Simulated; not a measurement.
## C$_{2}$H$_{6}$AlNO: nudged elastic band

System: C$_{2}$H$_{6}$AlNO, SMILES [CH3][Al]([NH2])[CH]=O.
Method: RKS PBE0-D4/def2-SVP.

It belongs to a series of runs on one base structure; here: band between the two ends. Figures and captions count atoms from 1; the log counts them from 0 in places.

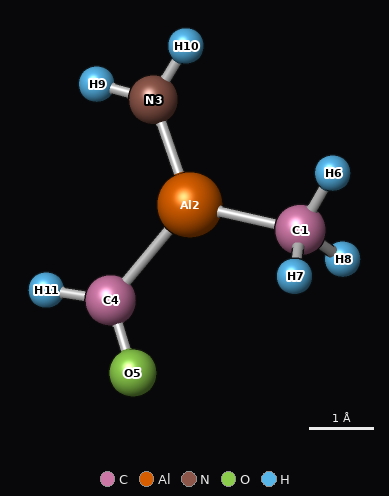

**Figure 1.** The starting structure (ball-and-stick view, seen at a tilt; atoms are numbered from 1 in the order of the input). Sticks mark near contacts. Bond lengths as drawn: Al–C 1.95 to 2.02 Å, Al–N 1.77 Å, C–H 1.10 to 1.13 Å, C–O 1.21 Å and H–N 1.01 Å.

### Input
```yaml
crystal:
  periodic: [false, false, false]
  atoms:
    - { symbol: C, position_ang: [-1.199416, 1.177374, 0.548554] }
    - { symbol: Al, position_ang: [0.143965, -0.136211, 0.038622] }
    - { symbol: "N", position_ang: [1.108629, -1.034906, 1.225909] }
    - { symbol: C, position_ang: [0.495433, -0.530393, -1.91344] }
    - { symbol: O, position_ang: [-0.124638, 0.09392, -2.750456] }
    - { symbol: H, position_ang: [-1.17826, 1.419054, 1.622785] }
    - { symbol: H, position_ang: [-1.06706, 2.114897, -0.015985] }
    - { symbol: H, position_ang: [-2.211352, 0.809735, 0.308151] }
    - { symbol: H, position_ang: [1.807895, -1.733982, 0.999342] }
    - { symbol: H, position_ang: [1.046949, -0.935038, 2.233527] }
    - { symbol: H, position_ang: [1.243254, -1.30155, -2.276508] }
basis:
  gaussian: { orbitals: def2-SVP }
hamiltonian:
  xc: pbe0
  dispersion: d4
neb:
  order_check: false
  images: 7
  f_tol: 0.05
  max_iterations: 60
  initial_path: idpp
  optimiser: lbfgs
  climbing: true
  final_atoms:
    - { symbol: C, position_ang: [-1.20254226, 1.17296269, 0.54839345] }
    - { symbol: Al, position_ang: [0.14294273, -0.13869568, 0.03899355] }
    - { symbol: "N", position_ang: [1.14827676, -0.99512207, 1.22419489] }
    - { symbol: C, position_ang: [0.45323347, -0.57296926, -1.91120382] }
    - { symbol: O, position_ang: [-0.19336342, 0.02615898, -2.74665652] }
    - { symbol: H, position_ang: [-1.37329309, 1.21449917, 1.63554452] }
    - { symbol: H, position_ang: [-0.9052226, 2.18214685, 0.2168149] }
    - { symbol: H, position_ang: [-2.1662946, 0.95638807, 0.05901892] }
    - { symbol: H, position_ang: [1.86328635, -1.67874985, 1.00013654] }
    - { symbol: H, position_ang: [1.09973952, -0.87802282, 2.23071618] }
    - { symbol: H, position_ang: [1.19863613, -1.34569608, -2.2754516] }
```

Launched with:
```bash
dft run input.yaml --threads 2 --pin off --max-ram 3072MiB --backend cpu --events-out ev --progress --plain --runs-dir out
```

### What the program printed
```
Engine: dft, aarch64-unknown-linux-gnu
Functional definition: PBE0
  parameter a = 0.25
  parameter kappa = 0.804
  parameter beta = 0.06672455060314922
  exchange = (1 - a)*pbe_x(kappa = kappa, mu = beta*pi^2/3) + a*exact_x
  correlation = pbe_c(beta = beta)
1123 factors; integrals over basis functions are off by at most 3.7e-4 eV
mean field evaluation 1: about -12278.2782 eV, gradient 7.4e1 eV
mean field evaluation 2: about -12262.8562 eV, gradient 1.1e2 eV
mean field evaluation 4: about -12290.0408 eV, gradient 6.5e0 eV
mean field evaluation 8: about -12290.1503 eV, gradient 5.2e-1 eV
mean field evaluation 16: about -12290.1509 eV, gradient 9.4e-6 eV
mean field -12290.15087224 eV, -451.6547139912 hartree, gradient 9.8e-6 eV, S^2 0.000000; 0 other end points of the search recorded, 0 dependent functions left out
the calculation of the forces begins
reference -12290.15090078 eV, -451.6547150403 hartree; 23, 23 occupied and 81, 81 virtual orbitals, 1123 factors
1123 factors; integrals over basis functions are off by at most 3.9e-4 eV
mean field evaluation 32: about -12290.1507 eV, gradient 4.5e-5 eV
mean field -12290.15069536 eV, -451.6547074912 hartree, gradient 1.0e-5 eV, S^2 0.000000; 0 other end points of the search recorded, 0 dependent functions left out
[... from here on the field's lines of each further geometry are left out, up to the last ...]
NEB iter   1: max|band force component| = 2.153e-1 eV/Å  barrier→ = 0.0013 eV  barrier← = 0.0011 eV  CI = image 4  Δτ_max = 0.0043 Å  (257 SCF iters)
NEB iter   2: max|band force component| = 5.697e-2 eV/Å  barrier→ = 0.0001 eV  barrier← = -0.0000 eV  CI = image 5  Δτ_max = 0.0012 Å  (164 SCF iters)
the calculation of the forces begins
reference -12290.15079659 eV, -451.6547112114 hartree; 23, 23 occupied and 81, 81 virtual orbitals, 1123 factors
1123 factors; integrals over basis functions are off by at most 3.8e-4 eV
mean field -12290.15074932 eV, -451.6547094741 hartree, gradient 1.7e-5 eV, S^2 0.000000; 1 other end points of the search recorded, 0 dependent functions left out
the calculation of the forces begins
reference -12290.15077798 eV, -451.6547105273 hartree; 23, 23 occupied and 81, 81 virtual orbitals, 1123 factors
NEB iter   3: max|band force component| = 2.699e-2 eV/Å  barrier→ = 0.0001 eV  barrier← = -0.0001 eV  CI = image 7  Δτ_max = 0.0000 Å  (354 SCF iters)
```

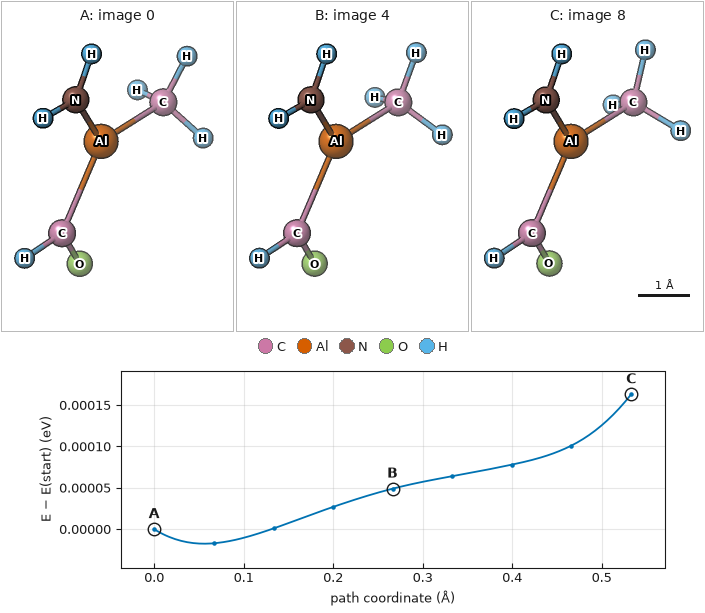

**Figure 2.** Images of the last band (counted from 0; ball-and-stick, seen at a tilt) above the energy along the path; the line is a cubic interpolation that uses the forces. No image lies above both ends; the end is 0.000 eV above the start. The path is 0.53 Å long. The band converged in 3 iterations.

```
Total energy: -12290.31036873 eV, -451.6605753793 hartree
Atom 0 at    -1.192884     1.181054     0.549406 Å, force    -0.012227     0.011780     0.003132 eV/Å
Atom 1 at     0.150307    -0.131577     0.038058 Å, force    -0.003568     0.003313     0.003509 eV/Å
Atom 2 at     1.268754    -0.866029     1.203088 Å, force    -0.000629    -0.003744     0.000881 eV/Å
Atom 3 at     0.324404    -0.710346    -1.891288 Å, force     0.000548     0.000480    -0.003891 eV/Å
Atom 4 at    -0.402677    -0.195927    -2.716939 Å, force    -0.002372    -0.001170     0.000317 eV/Å
Atom 5 at    -1.255600     1.333378     1.638162 Å, force     0.006070    -0.003885     0.006404 eV/Å
Atom 6 at    -0.978420     2.158965     0.086721 Å, force     0.007159     0.002240    -0.006729 eV/Å
Atom 7 at    -2.191416     0.881819     0.190750 Å, force    -0.003209    -0.007085    -0.004649 eV/Å
Atom 8 at     1.984182    -1.548344     0.976531 Å, force     0.003223    -0.002818    -0.001098 eV/Å
Atom 9 at     1.294479    -0.670136     2.198151 Å, force     0.001462     0.000982     0.003462 eV/Å
Atom 10 at     1.064271    -1.489958    -2.252137 Å, force     0.003543    -0.000092    -0.001337 eV/Å
Dipole moment:     0.320008    -0.168766     0.588411 e Å
this run last wrote the band of iteration 3 to [file]
```

### The last band as extended XYZ (Å, eV, eV/Å)
```
11
Properties=species:S:1:pos:R:3:forces:R:3 image=0 energy=-12290.31044
C    -1.1994    1.1774    0.5486    0.0001   0.0027  -0.0028
Al    0.1440   -0.1362    0.0386   -0.0014   0.0077   0.0032
N     1.1086   -1.0349    1.2259    0.0030  -0.0078  -0.0081
C     0.4954   -0.5304   -1.9134    0.0002  -0.0019   0.0009
O    -0.1246    0.0939   -2.7505   -0.0010   0.0011  -0.0013
H    -1.1783    1.4191    1.6228   -0.0014  -0.0007  -0.0001
H    -1.0671    2.1149   -0.0160    0.0007  -0.0010  -0.0002
H    -2.2114    0.8097    0.3082   -0.0007  -0.0010  -0.0002
H     1.8079   -1.7340    0.9993    0.0017   0.0020   0.0045
H     1.0469   -0.9350    2.2335    0.0000  -0.0009   0.0044
H     1.2433   -1.3015   -2.2765   -0.0013  -0.0002  -0.0004
11
Properties=species:S:1:pos:R:3:forces:R:3 image=1 energy=-12290.31046
C    -1.1978    1.1774    0.5487   -0.0128   0.0128   0.0032
Al    0.1452   -0.1357    0.0385   -0.0026   0.0072   0.0031
N     1.1322   -1.0112    1.2246    0.0011  -0.0052  -0.0024
C     0.4704   -0.5559   -1.9124    0.0024  -0.0027   0.0013
O    -0.1654    0.0529   -2.7491   -0.0029   0.0021  -0.0036
H    -1.1896    1.4070    1.6256    0.0051  -0.0043   0.0066
H    -1.0544    2.1219   -0.0012    0.0066   0.0028  -0.0075
H    -2.2091    0.8201    0.2914   -0.0026  -0.0083  -0.0046
H     1.8338   -1.7078    0.9984    0.0054  -0.0023   0.0031
H     1.0832   -0.8976    2.2315    0.0005  -0.0010   0.0023
H     1.2170   -1.3283   -2.2753   -0.0001  -0.0010  -0.0014
11
Properties=species:S:1:pos:R:3:forces:R:3 image=2 energy=-12290.31044
C    -1.1965    1.1776    0.5489   -0.0209   0.0205   0.0058
Al    0.1464   -0.1353    0.0383   -0.0059   0.0097   0.0043
N     1.1555   -0.9873    1.2226    0.0014  -0.0055  -0.0020
C     0.4455   -0.5815   -1.9107    0.0035  -0.0036   0.0001
O    -0.2057    0.0118   -2.7466   -0.0038   0.0023  -0.0045
H    -1.2008    1.3949    1.6283    0.0094  -0.0073   0.0107
H    -1.0418    2.1287    0.0135    0.0108   0.0036  -0.0114
H    -2.2067    0.8305    0.2747   -0.0038  -0.0131  -0.0075
H     1.8594   -1.6815    0.9966    0.0073  -0.0045   0.0029
H     1.1192   -0.8599    2.2284    0.0008  -0.0007   0.0038
H     1.1910   -1.3550   -2.2733    0.0010  -0.0015  -0.0023
11
Properties=species:S:1:pos:R:3:forces:R:3 image=3 energy=-12290.31041
C    -1.1954    1.1779    0.5490   -0.0255   0.0249   0.0073
Al    0.1474   -0.1348    0.0381   -0.0081   0.0111   0.0052
N     1.1786   -0.9632    1.2200    0.0013  -0.0056  -0.0015
C     0.4209   -0.6071   -1.9083    0.0042  -0.0038  -0.0009
O    -0.2458   -0.0295   -2.7429   -0.0043   0.0022  -0.0048
H    -1.2119    1.3828    1.6307    0.0120  -0.0092   0.0129
H    -1.0292    2.1352    0.0281    0.0133   0.0039  -0.0134
H    -2.2041    0.8407    0.2579   -0.0042  -0.0156  -0.0092
H     1.8848   -1.6551    0.9940    0.0084  -0.0058   0.0025
H     1.1548   -0.8222    2.2243    0.0011  -0.0003   0.0048
H     1.1652   -1.3818   -2.2706    0.0019  -0.0017  -0.0029
11
Properties=species:S:1:pos:R:3:forces:R:3 image=4 energy=-12290.31039
C    -1.1945    1.1784    0.5492   -0.0270   0.0263   0.0078
Al    0.1483   -0.1342    0.0380   -0.0090   0.0111   0.0056
N     1.2014   -0.9391    1.2168    0.0011  -0.0054  -0.0010
C     0.3965   -0.6328   -1.9051    0.0042  -0.0036  -0.0018
O    -0.2854   -0.0708   -2.7381   -0.0045   0.0017  -0.0044
H    -1.2229    1.3706    1.6329    0.0128  -0.0098   0.0135
H    -1.0166    2.1415    0.0428    0.0143   0.0038  -0.0139
H    -2.2013    0.8510    0.2412   -0.0044  -0.0162  -0.0098
H     1.9100   -1.6286    0.9907    0.0086  -0.0063   0.0019
H     1.1901   -0.7844    2.2193    0.0013   0.0000   0.0053
H     1.1397   -1.4087   -2.2671    0.0026  -0.0017  -0.0031
11
Properties=species:S:1:pos:R:3:forces:R:3 image=5 energy=-12290.31038
C    -1.1937    1.1791    0.5493   -0.0253   0.0246   0.0072
Al    0.1491   -0.1334    0.0380   -0.0084   0.0097   0.0054
N     1.2241   -0.9149    1.2129    0.0007  -0.0051  -0.0004
C     0.3723   -0.6585   -1.9012    0.0036  -0.0027  -0.0026
O    -0.3248   -0.1123   -2.7322   -0.0043   0.0010  -0.0034
H    -1.2338    1.3583    1.6349    0.0121  -0.0092   0.0128
H    -1.0039    2.1475    0.0574    0.0137   0.0037  -0.0130
H    -2.1982    0.8613    0.2244   -0.0045  -0.0150  -0.0094
H     1.9349   -1.6020    0.9867    0.0078  -0.0059   0.0011
H     1.2252   -0.7465    2.2132    0.0015   0.0003   0.0052
H     1.1144   -1.4357   -2.2629    0.0031  -0.0015  -0.0029
11
Properties=species:S:1:pos:R:3:forces:R:3 image=6 energy=-12290.31036
C    -1.1932    1.1800    0.5494   -0.0205   0.0198   0.0057
Al    0.1498   -0.1326    0.0380   -0.0065   0.0070   0.0046
N     1.2465   -0.8905    1.2083    0.0002  -0.0045   0.0003
C     0.3483   -0.6844   -1.8966    0.0024  -0.0014  -0.0033
O    -0.3639   -0.1540   -2.7252   -0.0036   0.0000  -0.0019
H    -1.2447    1.3459    1.6366    0.0099  -0.0073   0.0106
H    -0.9912    2.1533    0.0720    0.0114   0.0033  -0.0107
H    -2.1949    0.8715    0.2076   -0.0042  -0.0121  -0.0078
H     1.9596   -1.5752    0.9820    0.0060  -0.0047   0.0001
H     1.2600   -0.7084    2.2062    0.0015   0.0007   0.0046
H     1.0892   -1.4627   -2.2579    0.0034  -0.0009  -0.0023
11
Properties=species:S:1:pos:R:3:forces:R:3 image=7 energy=-12290.31034
C    -1.1929    1.1811    0.5494   -0.0122   0.0118   0.0031
Al    0.1503   -0.1316    0.0381   -0.0036   0.0033   0.0035
N     1.2688   -0.8660    1.2031   -0.0006  -0.0037   0.0009
C     0.3244   -0.7103   -1.8913    0.0005   0.0005  -0.0039
O    -0.4027   -0.1959   -2.7169   -0.0024  -0.0012   0.0003
H    -1.2556    1.3334    1.6382    0.0061  -0.0039   0.0064
H    -0.9784    2.1590    0.0867    0.0072   0.0022  -0.0067
H    -2.1914    0.8818    0.1908   -0.0032  -0.0071  -0.0046
H     1.9842   -1.5483    0.9765    0.0032  -0.0028  -0.0011
H     1.2945   -0.6701    2.1982    0.0015   0.0010   0.0035
H     1.0643   -1.4900   -2.2521    0.0035  -0.0001  -0.0013
11
Properties=species:S:1:pos:R:3:forces:R:3 image=8 energy=-12290.31028
C    -1.1924    1.1828    0.5494    0.0010  -0.0009  -0.0015
Al    0.1507   -0.1306    0.0380    0.0006  -0.0006   0.0070
N     1.2899   -0.8425    1.1974   -0.0044  -0.0015  -0.0021
C     0.3012   -0.7358   -1.8853    0.0000   0.0012  -0.0070
O    -0.4399   -0.2366   -2.7079   -0.0033  -0.0006   0.0020
H    -1.2665    1.3206    1.6395    0.0007   0.0011  -0.0003
H    -0.9645    2.1649    0.1019    0.0005   0.0006  -0.0009
H    -2.1873    0.8931    0.1731   -0.0017   0.0001   0.0003
H     2.0073   -1.5228    0.9707    0.0010  -0.0018  -0.0034
H     1.3273   -0.6334    2.1894    0.0011   0.0023   0.0047
H     1.0397   -1.5168   -2.2458    0.0045   0.0001   0.0011
```

### Results in brief

- outcome: converged
- highest image above the start: 0.000 eV
- highest image above the end: 0.000 eV
- hardware: 2 threads of Arm Neoverse V2, 128 GiB of memory available, shared host
- wall time: 67 s (CPU time 2.2 min)
- peak memory: 0.22 GiB

Whether the highest image is a saddle point, and of what order, was not checked.
